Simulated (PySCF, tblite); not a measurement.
**C₅H₉FGeS: geometry, infrared bands and NMR shifts**

Aim: predict the infrared bands and NMR shifts of C₅H₉FGeS (`F[CH2][Ge@H]1[CH2]C=CS[CH2]1`).

Programs: tblite 0.8.0 and PySCF 2.14.0, with density-fitted response routines of our own. Each step states its level of theory. These are calculated values for one molecule in the gas phase, unless marked as measured. Atoms count from 0, in the outputs and in this text.

## 1. The starting structure

17 atoms, charge 0, multiplicity 1; geometry from: force field or distance geometry start.

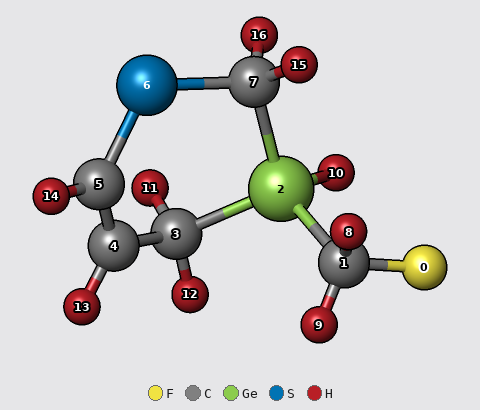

As it starts; fluorine yellow, carbon grey, germanium green, sulfur blue, hydrogen red, atoms numbered.

## 2. Geometry optimisation with GFN2-xTB

The job: settings as JSON, then the geometry in Å.

```
{"job": {"kind": "relax", "xc": "GFN2-xTB", "basis": "xTB"}, "charge": 0, "multiplicity": 1}
F     -3.128300    -0.718800    -0.900200
C     -1.951000    -0.014300    -1.053900
Ge    -0.740200    -0.599000     0.349400
C      1.005900    -1.094300    -0.272500
C      1.800500     0.001500    -0.823700
C      1.894100     1.129000    -0.150000
S      1.159700     1.464200     1.410900
C     -0.436500     0.745000     1.714500
H     -2.193600     1.054400    -0.867900
H     -1.588700    -0.167100    -2.051900
H     -1.376300    -1.848000     1.018400
H      1.558900    -1.501400     0.617600
H      0.858800    -1.850200    -1.047400
H      2.279200    -0.165300    -1.799400
H      2.500500     1.933100    -0.611600
H     -1.289600     1.481700     1.780400
H     -0.360400     0.161600     2.677600
```

Run with:

```
$ OMP_NUM_THREADS=1 python probes_run.py task.json out
```

The driver reads the jobs from task.json and runs them one after another.

The log of the run:

```text
step      E/eV     max force
  0    -683.48523    2.213
  1    -683.72208    1.215
  2    -683.82045    0.716
  3    -683.87406    0.841
  4    -683.94680    0.835
  5    -684.00574    0.701
  6    -684.03797    0.397
  7    -684.05267    0.272
  8    -684.06067    0.234
  9    -684.06977    0.248
 10    -684.07622    0.196
 11    -684.07965    0.132
 12    -684.08140    0.107
 13    -684.08293    0.107
 14    -684.08451    0.122
 15    -684.08602    0.121
 16    -684.08706    0.099
 17    -684.08765    0.052
 18    -684.08806    0.057
 19    -684.08849    0.060
 20    -684.08894    0.075
 21    -684.08928    0.050
 22    -684.08949    0.035
 23    -684.08966    0.035
 24    -684.08987    0.055
 25    -684.09011    0.063
 26    -684.09030    0.042
 27    -684.09042    0.025
 28    -684.09051    0.027
 29    -684.09065    0.038
 30    -684.09083    0.051
 31    -684.09104    0.041
 32    -684.09120    0.030
 33    -684.09132    0.028
 34    -684.09146    0.041
 35    -684.09166    0.057
 36    -684.09193    0.059
 37    -684.09222    0.056
 38    -684.09251    0.035
 39    -684.09280    0.044
 40    -684.09307    0.053
 41    -684.09329    0.037
 42    -684.09347    0.036
 43    -684.09364    0.032
 44    -684.09384    0.044
 45    -684.09402    0.043
 46    -684.09415    0.024
 47    -684.09421    0.020
 48    -684.09427    0.020
 49    -684.09434    0.031
 50    -684.09446    0.035
 51    -684.09460    0.026
 52    -684.09475    0.033
 53    -684.09493    0.038
 54    -684.09519    0.051
 55    -684.09556    0.064
 56    -684.09596    0.053
 57    -684.09636    0.052
 58    -684.09671    0.054
 59    -684.09712    0.056
 60    -684.09771    0.074
 61    -684.09834    0.067
 62    -684.09886    0.051
 63    -684.09929    0.044
 64    -684.09969    0.048
 65    -684.10017    0.062
 66    -684.10014    0.051
 67    -684.10098    0.060
 68    -684.10128    0.051
 69    -684.10191    0.048
 70    -684.10223    0.042
 71    -684.10280    0.044
 72    -684.10312    0.047
 73    -684.10338    0.042
 74    -684.10360    0.039
 75    -684.10382    0.028
 76    -684.10399    0.031
 77    -684.10413    0.030
 78    -684.10435    0.040
 79    -684.10471    0.049
 80    -684.10524    0.054
 81    -684.10590    0.052
 82    -684.10660    0.065
 83    -684.10738    0.096
 84    -684.10838    0.118
 85    -684.10949    0.109
 86    -684.11025    0.092
 87    -684.11133    0.109
 88    -684.11241    0.092
 89    -684.11674    0.192
 90    -684.11925    0.194
 91    -684.12235    0.121
 92    -684.12374    0.101
 93    -684.12480    0.080
 94    -684.12418    0.212
 95    -684.12658    0.092
 96    -684.12739    0.061
 97    -684.12888    0.050
 98    -684.12932    0.045
 99    -684.13020    0.054
100    -684.13081    0.066
101    -684.13129    0.080
102    -684.13175    0.069
103    -684.13248    0.065
104    -684.13320    0.077
105    -684.13398    0.081
106    -684.13551    0.079
107    -684.13648    0.068
108    -684.13753    0.071
109    -684.13879    0.089
110    -684.14032    0.112
111    -684.14206    0.102
112    -684.14364    0.082
113    -684.14456    0.076
114    -684.14506    0.050
115    -684.14544    0.038
116    -684.14568    0.045
117    -684.14590    0.038
118    -684.14624    0.043
119    -684.14654    0.039
120    -684.14683    0.037
121    -684.14703    0.028
122    -684.14719    0.031
123    -684.14737    0.032
124    -684.14759    0.039
125    -684.14775    0.034
126    -684.14798    0.038
127    -684.14817    0.029
128    -684.14840    0.024
129    -684.14851    0.027
130    -684.14872    0.042
131    -684.14900    0.046
132    -684.14943    0.056
133    -684.15000    0.054
134    -684.15068    0.067
135    -684.15146    0.080
136    -684.15118    0.181
137    -684.15309    0.097
138    -684.15422    0.082
139    -684.15464    0.322
140    -684.15758    0.065
141    -684.15900    0.040
142    -684.15649    0.415
143    -684.16122    0.058
144    -684.16212    0.058
145    -684.16210    0.200
146    -684.16333    0.059
147    -684.16370    0.057
148    -684.16466    0.081
149    -684.16498    0.039
150    -684.16519    0.033
151    -684.16541    0.032
152    -684.16569    0.032
153    -684.16592    0.036
154    -684.16609    0.041
155    -684.16623    0.041
156    -684.16637    0.036
157    -684.16651    0.038
158    -684.16662    0.025
159    -684.16671    0.033
160    -684.16679    0.025
161    -684.16687    0.024
162    -684.16699    0.035
163    -684.16706    0.032
164    -684.16712    0.023
165    -684.16717    0.014
166    -684.16722    0.022
167    -684.16725    0.021
168    -684.16727    0.012
169    -684.16729    0.007
```

Relaxation path: (not every step is listed)

```
step  energy from step 0 (eV)  largest force (eV/Å)
   0                   0.0000                2.2129
   1                  -0.2369                1.2153
   2                  -0.3352                0.7160
   3                  -0.3888                0.8414
   4                  -0.4616                0.8347
   5                  -0.5205                0.7008
   6                  -0.5527                0.3966
   7                  -0.5674                0.2717
   8                  -0.5754                0.2342
  23                  -0.6044                0.0347
  38                  -0.6073                0.0349
  53                  -0.6097                0.0381
  68                  -0.6160                0.0507
  83                  -0.6222                0.0956
  98                  -0.6441                0.0448
 113                  -0.6593                0.0760
 128                  -0.6632                0.0237
 143                  -0.6760                0.0585
 158                  -0.6814                0.0245
 164                  -0.6819                0.0226
 165                  -0.6819                0.0142
 166                  -0.6820                0.0216
 167                  -0.6820                0.0206
 168                  -0.6820                0.0122
 169                  -0.6821                0.0070
```

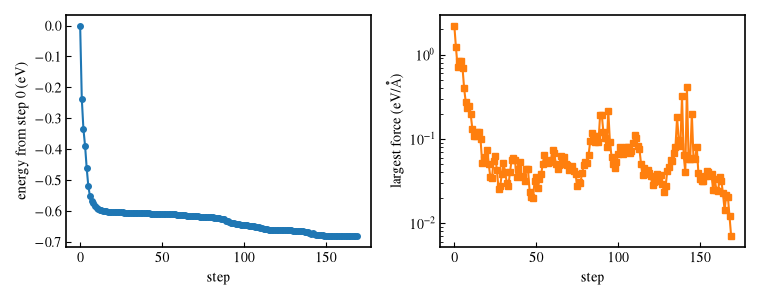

Energy and largest force along the relaxation.

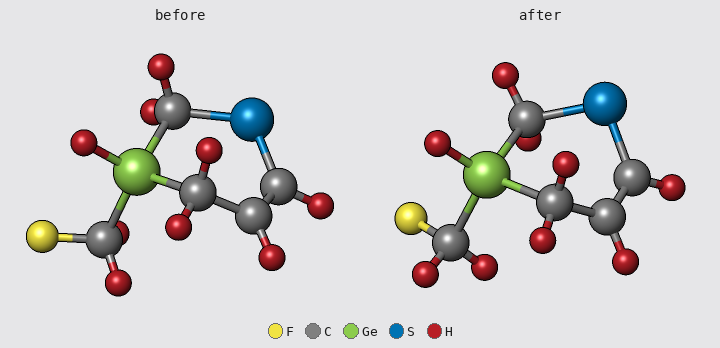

Before and after, at one scale.

Close pairs (by a distance rule), those that changed most:

```
   bond  before (Å)  after (Å)  change (Å)
 Ge2–C3       1.919      2.000      +0.081
 C1–Ge2       1.943      2.004      +0.061
  S6–C7       1.777      1.834      +0.057
 Ge2–C7       1.940      1.985      +0.046
 C7–H16       1.129      1.087      -0.041
 C7–H15       1.129      1.089      -0.040
Ge2–H10       1.553      1.517      -0.036
 C3–H11       1.124      1.092      -0.032
```

The next job starts from the end point, and lists it.

## 3. Infrared spectrum with GFN2-xTB

The job: settings as JSON, then the geometry in Å.

```
{"job": {"kind": "ir", "xc": "GFN2-xTB", "basis": "xTB"}, "charge": 0, "multiplicity": 1}
F     -3.183864     0.190183    -0.401543
C     -2.029767    -0.202517    -1.045171
Ge    -0.722956    -0.801869     0.350923
C      1.093274    -1.123024    -0.422252
C      1.711649     0.186440    -0.760143
C      1.893815     1.161242     0.123975
S      1.378436     1.062272     1.808824
C     -0.408789     0.710433     1.597940
H     -1.666130     0.664829    -1.602119
H     -2.309316    -0.989029    -1.747843
H     -1.279484    -2.019650     1.064034
H      1.672037    -1.603151     0.369769
H      1.073475    -1.785822    -1.284185
H      2.017046     0.349108    -1.785152
H      2.405440     2.078957    -0.119426
H     -0.878007     1.626036     1.240534
H     -0.773858     0.507592     2.601924
```

The log of the run:

```text
mode    cm-1     km/mol
  1      30.3      3.91
  2      52.6      3.56
  3      81.8      0.60
  4     142.3      4.76
  5     161.2      1.35
  6     201.1      2.14
  7     253.4      6.46
  8     276.0      6.16
  9     401.3      5.18
 10     519.2      6.12
 11     535.5     17.51
 12     547.8     39.55
 13     563.4     35.10
 14     591.0     37.54
 15     617.3     83.13
 16     689.5     18.11
 17     713.8      9.72
 18     737.0     50.85
 19     745.2    141.79
 20     764.3      0.79
 21     781.2     12.87
 22     861.0      3.23
 23    1012.0     56.74
 24    1016.5      7.65
 25    1039.2     10.13
 26    1111.0      5.09
 27    1132.0     11.43
 28    1158.1     13.23
 29    1181.2     19.76
 30    1205.2      8.03
 31    1234.6      5.39
 32    1288.8     25.83
 33    1406.8      1.39
 34    1416.7      0.84
 35    1430.4      5.11
 36    1638.9     13.49
 37    1887.8    428.38
 38    2937.2     27.05
 39    2945.1      9.69
 40    2958.2     20.79
 41    2964.2     12.30
 42    3001.9     14.35
 43    3003.3     10.35
 44    3047.1     30.83
 45    3080.1     22.91
```

The strongest bands and the atoms that carry them (share of the mass-weighted mode):

```
cm⁻¹  km/mol                                 atoms
 548    39.5                     H10 30 %, C1 18 %
 563    35.1  H10 31 %, C7 19 %, H15 11 %, C1 10 %
 591    37.5  C7 30 %, C1 24 %, H10 14 %, Ge2 11 %
 617    83.1           H10 33 %, C3 17 %, H13 13 %
 737    50.9           C7 16 %, H15 11 %, H16 11 %
 745   141.8   H10 24 %, H9 18 %, H8 17 %, C1 15 %
1012    56.7                      C1 51 %, F0 40 %
1888   428.4                              H10 98 %
```

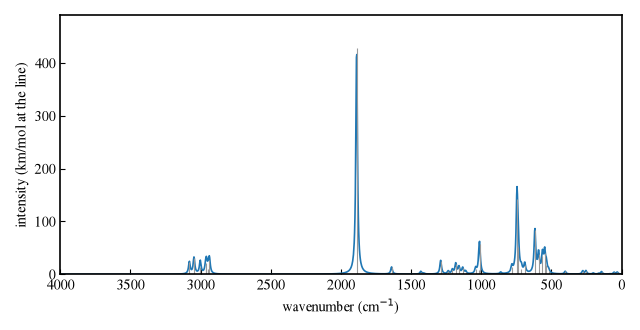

The infrared spectrum from these modes, unscaled. Lines are broadened to a width of 14 cm⁻¹ (Lorentzian).

## 4. Shielding tensors: PBE0/pcSseg-1

The job, as its differences from that of step 3:

```diff
@@ -1,2 +1,2 @@
-{"job": {"kind": "ir", "xc": "GFN2-xTB", "basis": "xTB"}, "charge": 0, "multiplicity": 1}
+{"job": {"kind": "nmr", "xc": "PBE0", "basis": "pcSseg-1"}, "charge": 0, "multiplicity": 1}
 F     -3.183864     0.190183    -0.401543
```

Method: GIAO PBE0/pcSseg-1 NMR shielding, non-relativistic, gas phase.

The log of the run:

```text
coarse grid: 67184 points
cycle   1  E = -2769.8608746970  dE =  1.984e-01  |g| = 9.758e-01  |ddm| = 3.944e+00
cycle   2  E = -2769.8119505286  dE =  4.892e-02  |g| = 1.092e+00  |ddm| = 1.160e+00
cycle   3  E = -2769.9505358658  dE = -1.386e-01  |g| = 1.258e-01  |ddm| = 7.336e-01
cycle   4  E = -2769.9527538587  dE = -2.218e-03  |g| = 5.204e-02  |ddm| = 9.950e-02
cycle   5  E = -2769.9531184654  dE = -3.646e-04  |g| = 7.080e-03  |ddm| = 3.046e-02
cycle   6  E = -2769.9531279281  dE = -9.463e-06  |g| = 1.828e-03  |ddm| = 1.060e-02
final grid: 140776 points
cycle   7  E = -2769.9531353310  dE =  8.966e-07  |g| = 2.595e-03  |ddm| = 7.243e-03
cycle   8  E = -2769.9531323458  dE =  2.985e-06  |g| = 4.183e-03  |ddm| = 8.186e-03
cycle   9  E = -2769.9531372189  dE = -4.873e-06  |g| = 3.629e-04  |ddm| = 4.776e-03
cycle  10  E = -2769.9531372521  dE = -3.316e-08  |g| = 7.013e-05  |ddm| = 4.702e-04
cycle  11  E = -2769.9531372532  dE = -1.122e-09  |g| = 1.003e-05  |ddm| = 7.083e-05
cycle  12  E = -2769.9531372532  dE = -1.410e-11  |g| = 3.731e-06  |ddm| = 1.316e-05
converged SCF energy = -2769.9531372532

GIAO shielding tensors (ppm)
atom      isotropic    diamagn.    paramagn.     s11        s22        s33       span
  0 F      470.538     471.790      -1.252    417.047    487.739    506.828     89.780
  1 C      105.704     246.104    -140.400     52.234     86.108    178.770    126.536
  2 Ge    1379.685    2754.254   -1374.569   1250.206   1429.571   1459.277    209.071
  3 C      171.777     250.839     -79.063    153.309    180.069    181.952     28.644
  4 C       45.001     253.785    -208.784    -76.906     48.074    163.835    240.741
  5 C       50.051     256.747    -206.696    -57.235     60.508    146.880    204.114
  6 S      518.999    1055.013    -536.013    366.398    477.055    713.545    347.147
  7 C      169.505     251.016     -81.511    152.740    161.343    194.432     41.692
  8 H       26.697      30.129      -3.432     20.994     29.013     30.084      9.090
  9 H       26.555      28.743      -2.188     21.172     27.960     30.533      9.362
 10 H       26.603      28.757      -2.154     20.327     20.859     38.623     18.296
 11 H       29.977      29.473       0.504     25.346     26.188     38.398     13.052
 12 H       29.884      30.551      -0.667     25.290     27.316     37.046     11.756
 13 H       25.018      30.557      -5.539     22.375     26.200     26.478      4.103
 14 H       25.061      30.258      -5.197     20.769     26.142     28.271      7.502
 15 H       29.556      30.589      -1.033     21.831     28.552     38.286     16.455
 16 H       29.766      29.824      -0.058     23.686     28.055     37.557     13.872
```

It took 49 s on 1 thread of Arm Neoverse V1, shared host; peak memory 1.1 GiB.

The references, computed at this level on geometries of the same kind, shield at (ppm): 1H TMS 31.72, 13C TMS 186.9, 19F CFCl3 170.9, 33S CS2 504, 73Ge GeMe4 1331. Their shielding less the atom's gives the shift. The references are single molecules in the gas phase, so shifts against H2O, NH3, PH3, H3PO4 or CFCl3 are not on the usual liquid scales and can be off by tens of ppm.

```
atoms                                                  environment  σ (ppm)  δ (ppm)
   C4                                                    alkene CH     45.0    141.9
   C5                                                    alkene CH     50.1    136.9
   C1                                   sp3 CH2 bonded to F and Ge    105.7     81.2
   C7                                   sp3 CH2 bonded to Ge and S    169.5     17.4
   C3                                 allylic sp3 CH2 bonded to Ge    171.8     15.1
  H13                                     hydrogen on an alkene CH    25.02     6.70
  H14                                     hydrogen on an alkene CH    25.06     6.66
   H9                    hydrogen on an sp3 CH2 bonded to F and Ge    26.55     5.16
  H10  hydrogen on a germanium bonded to 3 C, in a 6-membered ring    26.60     5.11
   H8                    hydrogen on an sp3 CH2 bonded to F and Ge    26.70     5.02
  H15                    hydrogen on an sp3 CH2 bonded to Ge and S    29.56     2.16
  H16                    hydrogen on an sp3 CH2 bonded to Ge and S    29.77     1.95
  H12                  hydrogen on an allylic sp3 CH2 bonded to Ge    29.88     1.83
  H11                  hydrogen on an allylic sp3 CH2 bonded to Ge    29.98     1.74
   F0                                    fluorine on an sp3 carbon    470.5   -299.6
  Ge2             germanium bonded to 3 C, H, in a 6-membered ring     1380      -49
   S6                                               sulfide sulfur      519      -15
```

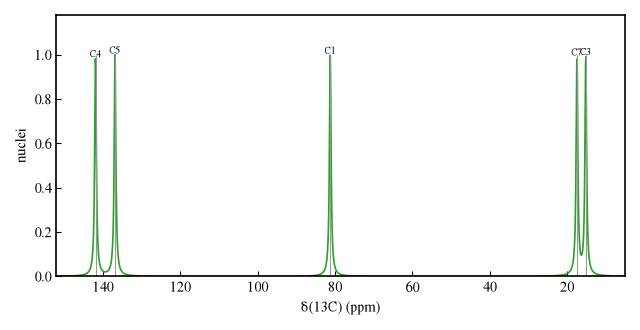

13C lines at the computed shifts, without couplings. Lines are broadened to a width of 0.51 ppm (Lorentzian).

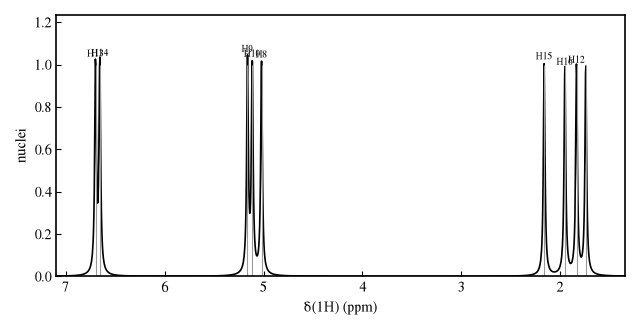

1H lines at the computed shifts, without couplings. Lines are broadened to a width of 0.02 ppm (Lorentzian).

Charges from the same density, by scheme (e):

```
atoms  Mulliken    IAO  Hirshfeld  ESP fit
   F0     -0.34  -0.32      -0.13    -0.25
   C1     -0.08  -0.20      -0.06     0.03
  Ge2      0.59   0.77       0.37     0.40
   C3     -0.43  -0.51      -0.15    -0.28
   C4     -0.13  -0.15      -0.05    -0.19
   C5     -0.25  -0.29      -0.08    -0.05
   S6      0.03   0.12       0.00    -0.16
   C7     -0.56  -0.59      -0.16    -0.41
```

Hirshfeld charges:

F0 -0.13; C1 -0.06; Ge2 0.37; C3 -0.15; C4 -0.05; C5 -0.08; S6 0.00; C7 -0.16; H8 0.04; H9 0.04; H10 -0.07; H11 0.04; H12 0.04; H13 0.05; H14 0.04; H15 0.04; H16 0.04

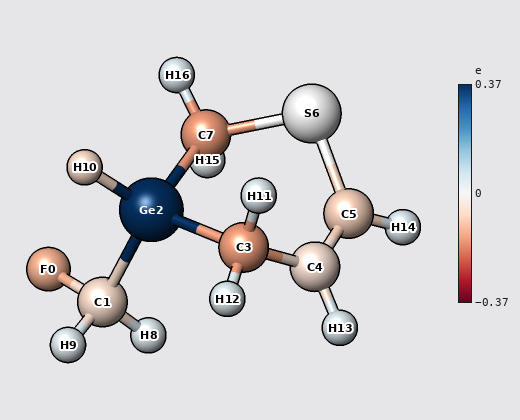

Hirshfeld charges, as colours on the atoms.

Mayer bond orders: F0–C1 0.84, C1–Ge2 0.94, Ge2–C3 0.92, C3–C4 1.05, C4–C5 1.83, C5–S6 1.06, S6–C7 0.96, C7–Ge2 0.91.

Ring of atoms Ge2, C3, C4, C5, S6, C7: NICS(0) -3.3, NICS(1) -3.9, NICS(1)zz -0.5 ppm (means of both faces).

The two faces differ (NICS(1)zz 2.0 and -3.0 ppm).

## 5. Outcome

```
                                 quantity                                                     value
strongest single infrared mode (GFN2-xTB)                                     1888 cm⁻¹, 428 km/mol
             zero-point energy (GFN2-xTB)                                             76.3 kcal/mol
   13C shifts against TMS (PBE0/pcSseg-1)                        141.9, 136.9, 81.2, 17.4, 15.1 ppm
    1H shifts against TMS (PBE0/pcSseg-1)  6.70, 6.66, 5.16, 5.11, 5.02, 2.16, 1.95, 1.83, 1.74 ppm
 19F shifts against CFCl3 (PBE0/pcSseg-1)                                                -299.6 ppm
73Ge shifts against GeMe4 (PBE0/pcSseg-1)                                                   -49 ppm
   33S shifts against CS2 (PBE0/pcSseg-1)                                                   -15 ppm
```

Relaxing lowered the energy by 0.682 eV in 169 steps; the close pair that moved most is Ge2–C3, from 1.919 to 2.000 Å. No mode is imaginary among the 45: a minimum at this level. The strongest single mode, at 1888 cm⁻¹, moves mainly H10. Unscaled tight-binding wavenumbers are off by several per cent, some by more. Its intensities can rank the bands wrongly. At PBE0/pcSseg-1: Shielding is most anisotropic at S6 (span 347 ppm, paramagnetic term -536 ppm). Spin-orbit coupling is left out, which matters for shieldings and couplings at and beside the heavy atoms.
